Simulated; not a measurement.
# Gaps and decay in SnSe2/CdBr2 stacks, part 5 of 6

Wanted: band edges and complex bands along the stacking of SnSe2/CdBr2. The crystals are SnSe2 1T layers and CdBr2 1T layers, on a common net of side 3.84 Å (+0.0 % and -4.0 % against typed lattice constants near PBE's). Layer spacings come from each crystal relaxed along the normal on that net, and the joins take the mean spacing. The stacks are then relaxed. The first steps treat the bulk crystals alone. r2SCAN has lattice constants of its own, so the true strain differs.

r2SCAN+D3(BJ) DFT, plane waves, PAW files (the session's first sound run).

So far, gap on path (eV): step 3 (the bulk crystal and its band edges, strain 0, crystal SnSe2 1T layers) 0.890; step 5 (the bulk crystal and its band edges, strain -0.04, crystal CdBr2 1T layers) 3.51; step 7 (band edges of the superlattice, atomic layers of each crystal 9×3) 1.05.

## 10. Band edges of the superlattice, atomic layers of each crystal 3×12

This step: r2SCAN DFT, plane waves, PAW files.

Another period, with its own band edges.

The input, input.yaml:

```yaml
crystal:
  lattice:
    - [3.84, 0.0, 0.0]
    - [-1.92, 3.3255375505, 0.0]
    - [0.0, 0.0, 32.1793003436]
  atoms:
    - { symbol: Se, position: [0.3333333333, 0.6666666667, 1.36541e-05] }
    - { symbol: Sn, position: [0.0, 0.0, 0.0487345717] }
    - { symbol: Se, position: [0.6666666667, 0.3333333333, 0.0974554893] }
    - { symbol: Br, position: [0.3333333333, 0.6666666667, 0.1966698464] }
    - { symbol: Cd, position: [0.0, 0.0, 0.2475080513] }
    - { symbol: Br, position: [0.6666666667, 0.3333333333, 0.2983488232] }
    - { symbol: Br, position: [0.3333333333, 0.6666666667, 0.3970512401] }
    - { symbol: Cd, position: [0.0, 0.0, 0.4478700923] }
    - { symbol: Br, position: [0.6666666667, 0.3333333333, 0.4986855404] }
    - { symbol: Br, position: [0.3333333333, 0.6666666667, 0.5987836031] }
    - { symbol: Cd, position: [0.0, 0.0, 0.6495990512] }
    - { symbol: Br, position: [0.6666666667, 0.3333333333, 0.7004179034] }
    - { symbol: Br, position: [0.3333333333, 0.6666666667, 0.7991203203] }
    - { symbol: Cd, position: [0.0, 0.0, 0.8499610921] }
    - { symbol: Br, position: [0.6666666667, 0.3333333333, 0.900799297] }
kpoints:
  mp_grid: { grid: [8, 8, 2] }
  band_path: { path: [VBM, CBM], npoints: 24 }
scf:
  occupations: { method: fixed }
  max_iter: 120
hamiltonian:
  xc: r2scan
output:
  eigenvalues: true
  write_potential: true
  write_density: true
  volumetric_format: npy
```

Launch:

```console
$ dft run input.yaml --threads 4 --pin off --max-ram 10240MiB --backend cpu --events-out ev --progress --plain --runs-dir out
```

Numbers of over 12 decimals in the logs are rounded to 6 here.

The program printed:

```text
[...]
Crystal: 15 atoms, lattice volume = 410.932 Å³
Basis set: ecut = 500 eV, 10287 PW (Γ), exchange–correlation on 120×120×960 points (64 copies of the dense FFT grid, shifted against one another)
Bands: 110, of which v1, the nominal top of the filled ones, is band 91 counted from 1 (90 counted from 0)
Symmetry: 12 space group operations
[...]
k-points: 20 of 128
[...]
SCF iter   1: F=—  HF=-72424.145613 eV  |F-HF|=—  |Δ(HF+E_count)|=         —  Δρ=5.33e-3  dr2=1.68e-1  dr2_τ=8.73e-2  ethr=1.77e-3  ⟨swp⟩=5.1  Hψ=7394  notcnv=0  defer=317
[...]
SCF iter   7: F=-72424.208744 eV  HF=-72424.208744 eV  |F-HF|=1.57e-8  |Δ(HF+E_count)|=   1.51e-7  Δρ=4.49e-6  dr2=7.59e-8  dr2_τ=4.71e-9  ethr=5.49e-11  ⟨swp⟩=15.4  Hψ=11604  notcnv=0
SCF 1 converged in 7 iterations: F = -72424.208744 eV  dr2 = 7.59e-8
[...]
SCF converged after 7 iterations
Free energy (F): -72424.208744 eV
[...]
Internal energy: -72424.208744 eV  (E = F + TS)
E sigma→0 (E₀):  -72424.208744 eV
Fermi energy:    5.844566 eV
[...]
--- Band table (eV; the first three rows and the last of 20) ---
  k-point 0: bands = [... 87 lower, 5.3327, 5.3327, 5.7445, 5.7445, 7.8519, 8.5574, 8.8143, 9.3063, ... 15 higher]
  k-point 1: bands = [... 87 lower, 5.3327, 5.3327, 5.7445, 5.7445, 7.8619, 8.4944, 8.9310, 9.1839, ... 15 higher]
  k-point 2: bands = [... 87 lower, 4.8884, 5.0363, 5.2542, 5.8446, 8.4500, 9.0527, 9.2747, 9.4919, ... 15 higher]
  k-point 19: bands = [... 87 lower, 4.3239, 4.3842, 5.0411, 5.2420, 8.0124, 9.3865, 9.5204, 9.6547, ... 15 higher]
```

Wall time 2.6 min (4 threads of Intel Xeon Platinum 8488C (Sapphire Rapids), shared host); peak memory 2.7 GiB; 10 min of CPU time.

This step gave:

* free energy: -72424.2087 eV
* Fermi energy: 5.845 eV
* gap on the k-mesh: 1.195 eV
* gap on path: 1.194 eV, by band count; negative where bands overlap
* edge places on path: 0, 1.212 1/A along the path

Electronic bands along the path, in eV, zero at the Fermi level (highest filled level under fixed occupations); v1 is the highest filled band, c1 the lowest empty one:

| point | v4 | v3 | v2 | v1 | c1 | c2 | c3 | c4 |
| --- | --- | --- | --- | --- | --- | --- | --- | --- |
| VBM | -1.00 | -0.88 | -0.59 | 0.00 | 2.63 | 3.29 | 3.44 | 3.73 |
| CBM | -1.28 | -1.22 | -0.66 | -0.31 | 1.19 | 3.11 | 3.12 | 3.28 |

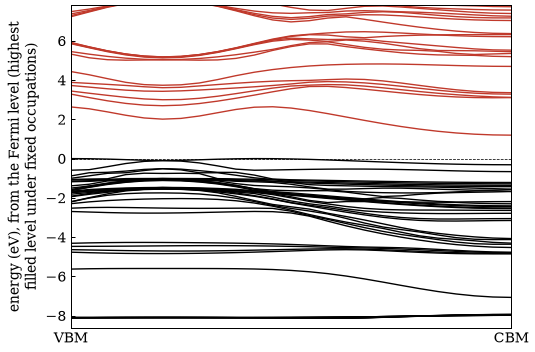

Electronic bands along the path; lines of filled and empty bands in two colours.

The searched edges give 1.19 eV, as on the mesh.

Between step 7 and this run (15 atoms and atomic layers of each crystal 3×12) the value for the gap on path moves from 1.05 eV to 1.19 eV.

## 11. Minibands and complex bands along the stacking, atomic layers of each crystal 3×12

This step: r2SCAN DFT, plane waves, PAW files; complex bands by layer matching along the plane's normal.

The whole cell is now the period, so open channels are minibands and Im kz is the decay through the stack.

input.yaml: that of step 10 with these lines changed.

```diff
@@ -23,3 +23,2 @@
   mp_grid: { grid: [8, 8, 2] }
-  band_path: { path: [VBM, CBM], npoints: 24 }
 scf:
@@ -31,4 +30,6 @@
   eigenvalues: true
-  write_potential: true
-  write_density: true
-  volumetric_format: npy
+  transmission:
+    leads: [[0, 0]]
+    kpoints: [[0.0, 0.0], [0.0, -0.5]]
+    e_range: [-1.5, 2.69]
+    de: 0.06
```

The program printed:

```text
[...]
Crystal: 15 atoms, lattice volume = 410.932 Å³
Basis set: ecut = 500 eV, 10287 PW (Γ), exchange–correlation on 120×120×960 points (64 copies of the dense FFT grid, shifted against one another)
Bands: 110, of which v1, the nominal top of the filled ones, is band 91 counted from 1 (90 counted from 0)
Symmetry: 12 space group operations
[...]
k-points: 20 of 128
[...]
SCF iter   1: F=—  HF=-72424.145613 eV  |F-HF|=—  |Δ(HF+E_count)|=         —  Δρ=5.33e-3  dr2=1.68e-1  dr2_τ=8.73e-2  ethr=1.77e-3  ⟨swp⟩=5.1  Hψ=7394  notcnv=0  defer=317
[...]
SCF iter   7: F=-72424.208744 eV  HF=-72424.208744 eV  |F-HF|=1.57e-8  |Δ(HF+E_count)|=   1.51e-7  Δρ=4.49e-6  dr2=7.59e-8  dr2_τ=4.71e-9  ethr=5.49e-11  ⟨swp⟩=15.4  Hψ=11604  notcnv=0
SCF 1 converged in 7 iterations: F = -72424.208744 eV  dr2 = 7.59e-8
[...]
transmission: 54 of 108 steps passed
transmission: 108 of 108 steps passed
SCF converged after 7 iterations
Free energy (F): -72424.208744 eV
[...]
Internal energy: -72424.208744 eV  (E = F + TS)
E sigma→0 (E₀):  -72424.208744 eV
Fermi energy:    5.844566 eV
[...]
--- Band table (eV; the first three rows and the last of 20) ---
  k-point 0: bands = [... 87 lower, 5.3327, 5.3327, 5.7445, 5.7445, 7.8519, 8.5574, 8.8143, 9.3063, ... 15 higher]
  k-point 1: bands = [... 87 lower, 5.3327, 5.3327, 5.7445, 5.7445, 7.8619, 8.4944, 8.9310, 9.1839, ... 15 higher]
  k-point 2: bands = [... 87 lower, 4.8884, 5.0363, 5.2542, 5.8446, 8.4500, 9.0527, 9.2747, 9.4919, ... 15 higher]
  k-point 19: bands = [... 87 lower, 4.3239, 4.3842, 5.0411, 5.2420, 8.0124, 9.3865, 9.5204, 9.6547, ... 15 higher]
--- Transmission ---
  basis      : 127 plane waves across, 54 finite elements along
  points     : 2, as listed
[...]
channels       : 0.000000e0 a spin
    conductance    : none, crystal 0 has no channel at the energies, or these end too early or step too widely for 300 K: set another output.transmission.e_range or a lower de, or, where they end at an eighth of basis.ecutwfc, a higher one
    slowest decay  : 0.2357 /Å at (0.0000, 0.0000)
```

The job ended after 34 s (4 threads; peak memory 2.7 GiB; 1.9 min of CPU time).

Numbers from this step:

```
decay constant at the filling level, zone centre          : 0.2357 Å⁻¹
decay constant at the filling level, slowest listed point : 0.2357 Å⁻¹
```

Lower lead, k parallel (0, 0); values up to 0.56 1/Å, a degenerate pair printed once or twice; energies at which all values exceed this have no row. The Im kz of the slowest decaying states by energy, zero at the highest filled level on the SCF mesh:

| energy (eV) | decay 1 (Å⁻¹) | decay 2 (Å⁻¹) |
| --- | --- | --- |
| -1.5000 | 0.106 | 0.166 |
| -1.2600 | 0.136 | 0.340 |
| -1.0200 | 0.143 | 0.154 |
| -0.7800 | 0.0875 | 0.428 |
| -0.4800 | 0.179 | 0.452 |
| -0.2400 | 0.206 | 0.538 |
| 0.0000 | 0.222 | - |
| 0.2400 | 0.231 | - |
| 0.4800 | 0.235 | - |
| 0.7200 | 0.235 | - |
| 1.0200 | 0.228 | - |
| 1.2600 | 0.216 | - |
| 1.5000 | 0.197 | - |
| 1.7400 | 0.166 | - |
| 1.9800 | 0.0819 | - |
| 2.2200 | 0.114 | - |
| 2.5200 | 0.0840 | - |

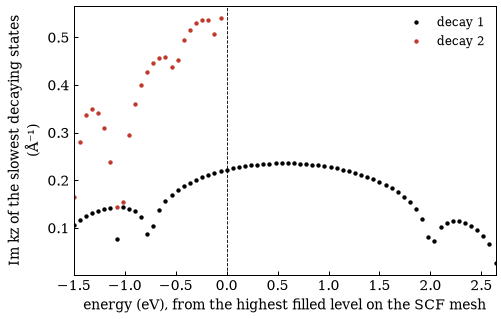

Im kz of the slowest decaying states against energy.

Lower lead, k parallel (0, -0.5); values up to 0.56 1/Å, a degenerate pair printed once or twice; energies at which all values exceed this have no row. The Im kz of the slowest decaying states by energy, zero at the highest filled level on the SCF mesh:

| energy (eV) | decay 1 (Å⁻¹) | decay 2 (Å⁻¹) | decay 3 (Å⁻¹) |
| --- | --- | --- | --- |
| -1.380 | 0.0519 | 0.187 | 0.223 |
| -1.200 | 0.108 | 0.236 | 0.251 |
| -1.020 | 0.264 | 0.265 | 0.267 |
| -0.780 | 0.256 | 0.287 | 0.341 |
| -0.600 | 0.265 | 0.284 | 0.368 |
| -0.420 | 0.306 | 0.370 | - |
| -0.180 | 0.325 | 0.410 | - |
| 0.000 | 0.334 | 0.456 | - |
| 0.180 | 0.339 | 0.487 | - |
| 0.420 | 0.342 | 0.517 | - |
| 0.600 | 0.341 | 0.534 | - |
| 0.780 | 0.336 | 0.548 | - |
| 1.020 | 0.322 | - | - |
| 1.200 | 0.195 | 0.336 | - |
| 1.380 | 0.298 | 0.336 | - |
| 1.620 | 0.314 | 0.331 | - |
| 1.800 | 0.317 | 0.324 | - |
| 1.980 | 0.314 | 0.316 | - |
| 2.220 | 0.297 | 0.309 | - |
| 2.400 | 0.280 | 0.300 | - |
| 2.580 | 0.259 | 0.287 | - |

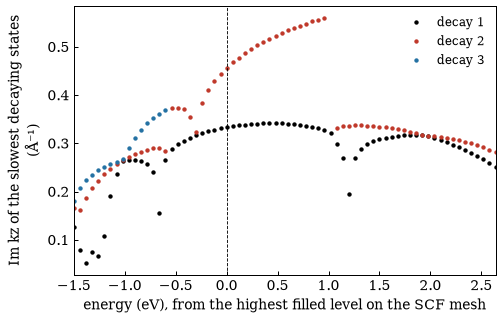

Im kz of the slowest decaying states against energy.

At +0.60 eV, the grid energy nearest the filling level (the middle of the gap on the SCF mesh), the slowest state at the listed wavevectors decays with κ = 0.236 Å⁻¹, its amplitude falling by e over 4.2 Å.

## 12. Relaxation, stack SnSe2 6 / CdBr2 6, atomic layers of each crystal 6×6

This step: r2SCAN+D3(BJ) DFT, plane waves, PAW files.

System of this step: SnSe2 (6) / CdBr2 (6). The cell holds 12 atoms: 4 Se, 2 Sn, 4 Br and 2 Cd. Its edges and angles: a = 3.840 Å, b = 3.840 Å, c = 25.388 Å, α = 90.0°, β = 90.0°, γ = 120.0°. Regions: 0: SnSe2, 6 atoms (4 Se and 2 Sn); 1: CdBr2, 6 atoms (4 Br and 2 Cd). The structure's axis is c.

The stack is relaxed at a fixed cell, since the spacings at the joins were only estimated. The total length stays as laid.

The input, input.yaml:

```yaml
crystal:
  lattice:
    - [3.84, 0.0, 0.0]
    - [-1.92, 3.3255375505, 0.0]
    - [0.0, 0.0, 25.3879348582]
  atoms:
    - { symbol: Se, position: [0.3333333333, 0.6666666667, 0.0] }
    - { symbol: Sn, position: [0.0, 0.0, 0.061771248] }
    - { symbol: Se, position: [0.6666666667, 0.3333333333, 0.1235424961] }
    - { symbol: Se, position: [0.3333333333, 0.6666666667, 0.2441654468] }
    - { symbol: Sn, position: [0.0, 0.0, 0.3059366948] }
    - { symbol: Se, position: [0.6666666667, 0.3333333333, 0.3677079428] }
    - { symbol: Br, position: [0.3333333333, 0.6666666667, 0.4914396182] }
    - { symbol: Cd, position: [0.0, 0.0, 0.5559366948] }
    - { symbol: Br, position: [0.6666666667, 0.3333333333, 0.6204337714] }
    - { symbol: Br, position: [0.3333333333, 0.6666666667, 0.7472741714] }
    - { symbol: Cd, position: [0.0, 0.0, 0.811771248] }
    - { symbol: Br, position: [0.6666666667, 0.3333333333, 0.8762683246] }
kpoints:
  mp_grid: { grid: [8, 8, 2] }
scf:
  occupations: { method: fixed }
  max_iter: 120
hamiltonian:
  xc: r2scan
  dispersion: d3bj
output:
  eigenvalues: false
  forces: true
relax:
  f_tol: 0.02
  max_steps: 40
```

The program printed:

```text
[...]
Crystal: 12 atoms, lattice volume = 324.206 Å³
Basis set: ecut = 500 eV, 8115 PW (Γ), exchange–correlation on 120×120×768 points (64 copies of the dense FFT grid, shifted against one another)
Bands: 96, of which v1, the nominal top of the filled ones, is band 80 counted from 1 (79 counted from 0)
Symmetry: 12 space group operations
[...]
k-points: 20 of 128
[...]
- { symbol: Sn, position: [-6.3898993645811e-19, 0, 0.305183] }
    - { symbol: Se, position: [0.666667, 0.333333, 0.366857] }
    - { symbol: Br, position: [0.333333, 0.666667, 0.492158] }
    - { symbol: Cd, position: [5.023886882538121e-19, 0, 0.556529] }
    - { symbol: Br, position: [0.666667, 0.333333, 0.620894] }
    - { symbol: Br, position: [0.333333, 0.666667, 0.746814] }
    - { symbol: Cd, position: [-5.023886882538121e-19, 0, 0.811179] }
    - { symbol: Br, position: [0.666667, 0.333333, 0.875550] }
[...]
[key lines of the parts left out:]
SCF converged after 2 iterations
Free energy (F): -61708.137307 eV
Fermi energy:    6.429653 eV
```

Wall time 29 s (4 threads); peak memory 2.1 GiB; 1.8 min of CPU time.

Step by step:

| step | energy less that of the first step (eV) | largest force component (eV/Å) |
| --- | --- | --- |
| 1 | 0.0000 | 0.0271 |
| 2 | 0.0147 | 0.0812 |
| 3 | -0.0010 | 0.0124 |

Relaxation step 2 was tried and not accepted.

The run keeps the 12 symmetry operations that it works with, so distortions that break them were not tested.

The atoms that moved most (Å):

| atom | dx | dy | dz | length |
| --- | --- | --- | --- | --- |
| Se1 | 0.000 | 0.000 | 0.022 | 0.022 |
| Se6 | 0.000 | 0.000 | -0.022 | 0.022 |
| Sn2 | 0.000 | 0.000 | 0.019 | 0.019 |
| Sn5 | 0.000 | 0.000 | -0.019 | 0.019 |
| Se4 | 0.000 | 0.000 | -0.018 | 0.018 |
| Se3 | 0.000 | 0.000 | 0.018 | 0.018 |
| Br7 | 0.000 | 0.000 | 0.018 | 0.018 |
| Br12 | 0.000 | 0.000 | -0.018 | 0.018 |

The relaxed structure:

```cif
data_structure
_symmetry_space_group_name_H-M 'P 1'
_symmetry_Int_Tables_number 1
_cell_length_a 3.8400
_cell_length_b 3.8400
_cell_length_c 25.3879
_cell_angle_alpha 90.000
_cell_angle_beta 90.000
_cell_angle_gamma 120.000
_cell_volume 324.21
loop_
_atom_site_label
_atom_site_type_symbol
_atom_site_fract_x
_atom_site_fract_y
_atom_site_fract_z
_atom_site_occupancy
Se1 Se 0.33333 0.66667 0.00085 1
Sn2 Sn 0.00000 0.00000 0.06253 1
Se3 Se 0.66667 0.33333 0.12426 1
Se4 Se 0.33333 0.66667 0.24345 1
Sn5 Sn 0.00000 0.00000 0.30518 1
Se6 Se 0.66667 0.33333 0.36686 1
Br7 Br 0.33333 0.66667 0.49216 1
Cd8 Cd 0.00000 0.00000 0.55653 1
Br9 Br 0.66667 0.33333 0.62089 1
Br10 Br 0.33333 0.66667 0.74681 1
Cd11 Cd 0.00000 0.00000 0.81118 1
Br12 Br 0.66667 0.33333 0.87555 1
```

The largest force component on a free atom ends at 0.012 eV/Å.

## 13. Band edges of the superlattice, atomic layers of each crystal 6×6

This step: r2SCAN DFT, plane waves, PAW files.

Another period, with its own band edges.

The input, input.yaml:

```yaml
crystal:
  lattice:
    - [3.84, 0.0, 0.0]
    - [-1.92, 3.3255375505, 0.0]
    - [0.0, 0.0, 25.3879348582]
  atoms:
    - { symbol: Se, position: [0.3333333333, 0.6666666667, 0.0008505461] }
    - { symbol: Sn, position: [0.0, 0.0, 0.0625251559] }
    - { symbol: Se, position: [0.6666666667, 0.3333333333, 0.1242624597] }
    - { symbol: Se, position: [0.3333333333, 0.6666666667, 0.2434454832] }
    - { symbol: Sn, position: [0.0, 0.0, 0.305182787] }
    - { symbol: Se, position: [0.6666666667, 0.3333333333, 0.3668573967] }
    - { symbol: Br, position: [0.3333333333, 0.6666666667, 0.4921576275] }
    - { symbol: Cd, position: [0.0, 0.0, 0.5565294346] }
    - { symbol: Br, position: [0.6666666667, 0.3333333333, 0.620894035] }
    - { symbol: Br, position: [0.3333333333, 0.6666666667, 0.7468139079] }
    - { symbol: Cd, position: [0.0, 0.0, 0.8111785082] }
    - { symbol: Br, position: [0.6666666667, 0.3333333333, 0.8755503153] }
kpoints:
  mp_grid: { grid: [8, 8, 2] }
  band_path: { path: [VBM, CBM], npoints: 24 }
scf:
  occupations: { method: fixed }
  max_iter: 120
hamiltonian:
  xc: r2scan
output:
  eigenvalues: true
  write_potential: true
  write_density: true
  volumetric_format: npy
```

The program printed:

```text
[...]
Crystal: 12 atoms, lattice volume = 324.206 Å³
Basis set: ecut = 500 eV, 8115 PW (Γ), exchange–correlation on 120×120×768 points (64 copies of the dense FFT grid, shifted against one another)
Bands: 96, of which v1, the nominal top of the filled ones, is band 80 counted from 1 (79 counted from 0)
Symmetry: 12 space group operations
[...]
k-points: 20 of 128
[...]
--- Band table (eV; the first three rows and the last of 20) ---
  k-point 0: bands = [... 76 lower, 6.2296, 6.2296, 6.3155, 6.3155, 8.1734, 8.9094, 9.3375, 9.9274, ... 12 higher]
  k-point 1: bands = [... 76 lower, 6.2296, 6.2296, 6.3155, 6.3155, 8.2224, 8.8126, 9.4243, 9.8667, ... 12 higher]
  k-point 2: bands = [... 76 lower, 5.6401, 6.1979, 6.3135, 6.4297, 8.9160, 9.1148, 9.7450, 10.1264, ... 12 higher]
  k-point 19: bands = [... 76 lower, 5.2452, 5.4773, 5.8305, 6.0000, 8.3355, 8.7824, 10.0176, 10.2525, ... 12 higher]
[key lines of the parts left out:]
SCF converged after 8 iterations
Free energy (F): -61706.335052 eV
Fermi energy:    6.429703 eV
```

Run time: 62 s. Hardware: 4 threads; peak memory 2.1 GiB; 4 min of CPU time.

The searched edges give 1.08 eV, against 1.09 eV on the mesh.

## 14. Minibands and complex bands along the stacking, atomic layers of each crystal 6×6

This step: r2SCAN DFT, plane waves, PAW files; complex bands by layer matching along the plane's normal.

The whole cell is now the period, so open channels are minibands and Im kz is the decay through the stack.

input.yaml: that of step 13 with these lines changed.

```diff
@@ -20,3 +20,2 @@
   mp_grid: { grid: [8, 8, 2] }
-  band_path: { path: [VBM, CBM], npoints: 24 }
 scf:
@@ -28,4 +27,6 @@
   eigenvalues: true
-  write_potential: true
-  write_density: true
-  volumetric_format: npy
+  transmission:
+    leads: [[0, 0]]
+    kpoints: [[0.0, 0.0], [0.0, -0.5]]
+    e_range: [-1.5, 2.58]
+    de: 0.06
```

The program printed:

```text
[...]
Crystal: 12 atoms, lattice volume = 324.206 Å³
Basis set: ecut = 500 eV, 8115 PW (Γ), exchange–correlation on 120×120×768 points (64 copies of the dense FFT grid, shifted against one another)
Bands: 96, of which v1, the nominal top of the filled ones, is band 80 counted from 1 (79 counted from 0)
Symmetry: 12 space group operations
[...]
k-points: 20 of 128
[...]
k-point 2: bands = [... 76 lower, 5.6401, 6.1979, 6.3135, 6.4297, 8.9160, 9.1148, 9.7450, 10.1264, ... 12 higher]
  k-point 19: bands = [... 76 lower, 5.2452, 5.4773, 5.8305, 6.0000, 8.3355, 8.7824, 10.0176, 10.2525, ... 12 higher]
--- Transmission ---
  basis      : 127 plane waves across, 39 finite elements along
  points     : 2, as listed
[...]
channels       : 0.000000e0 a spin
[...]
slowest decay  : 0.1882 /Å at (0.0000, 0.0000)
[key lines of the parts left out:]
SCF converged after 8 iterations
Free energy (F): -61706.335052 eV
Fermi energy:    6.429703 eV
```

The job ended after 24 s (4 threads; peak memory 2.1 GiB; 84 s of CPU time).

At the listed wavevectors the last open channel is at -0.42 eV and the next at +2.40 eV on the grid, wider than the gap, since narrow bands can fall between grid energies. At +0.54 eV, the grid energy nearest the filling level (the middle of the gap on the SCF mesh), the slowest state at the listed wavevectors decays with κ = 0.188 Å⁻¹, its amplitude falling by e over 5.3 Å.

(Continued in part 6 of 6.)

[Logs are printed without paths, hosts, clocks, repeated set-up lines and the standing remarks that a program may print on its own settings, such as how far it seeks lower states.]

[Hosts, paths, dates, database ids (printed as entryN), source tags and the programs' standing remarks are cut or masked in the printed files.]
